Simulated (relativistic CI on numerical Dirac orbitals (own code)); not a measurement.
**Relativistic CI calculation for W⁵⁺**

- system: W⁵⁺.
- method: Dirac-Coulomb-Breit CI, KLI orbitals optimised for each configuration, model QED (radiative potential, 1s self-energy scaled to tabulated hydrogen-like ionisation energies), valence Slater integrals scaled by 0.85, one configuration in a parametric crystal field (relativistic CI on numerical Dirac orbitals, in-house)

### Input file
```
atom W  Z=74  charge=5  electrons=69
nucleus A=184  rms_radius_fm=5.3658
hamiltonian dirac-coulomb  breit=on  qed=on  c_scale=1
orbitals kli  potential=per-configuration
slater_scale 0.85
correlation none
mixing on
configurations
  [Xe] 4f14 5d
end
crystal_field Oh 10Dq=57950
```

The program writes its results to a structured record and prints no log; tables and figures of this report are taken from that record.

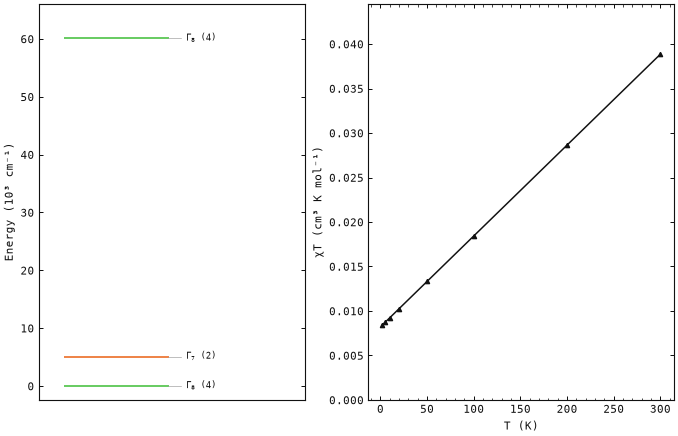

Fig. 1: W⁵⁺ (5d) in a field of Oh symmetry with 10Dq = 57,950 cm⁻¹. Labels give the double-group representation and, in brackets, the degeneracy; the lowest 3 of 3 levels are drawn. One open-shell configuration in a parametric field without covalency; powder susceptibility by Van Vleck's formula. The ground level is Γ₈, a quartet, with total spin S = 0.50 (from expectation values). The next level lies at 5,080 cm⁻¹ (Γ₇). The field lowers the ground state by 20,200 cm⁻¹ against the free ion. χT is 0.00842 cm³ K mol⁻¹ at 2 K, 0.0133 at 50 K and 0.0389 at 300 K, an effective moment of 0.56 μB at room temperature.

### Results in brief

```
       quantity                      value
        outcome                  converged
levels computed                          3
       hardware  1 CPU thread, shared host
```
